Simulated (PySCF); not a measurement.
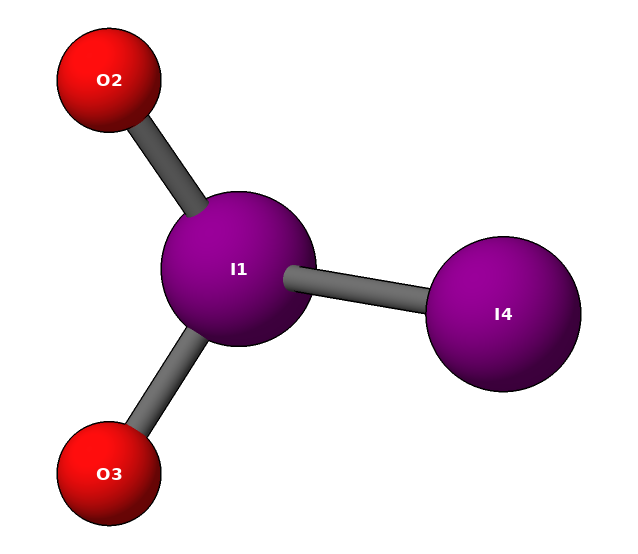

The questions are on Mulliken charges. The computed structure is the end point of a PBE0/def2-SVP with core potentials optimisation. Properties computed with RKS-based PBE0, I def2-SVP with ECP28, O def2-SVP; scalar-relativistic core potentials; density fitting (PySCF 2.14.0).

Give the Mulliken charges atom by atom.

| atom | value (e) |
| --- | --- |
| I1 | 1.22 |
| O2 | −0.53 |
| O3 | −0.53 |
| I4 | −0.16 |

Mulliken values depend strongly on the basis set and can even reverse the polarity of a bond.

Time and hardware: the PySCF run behind this (4 atoms in its input) took 26 s of wall time on 4 threads (processor not recorded).
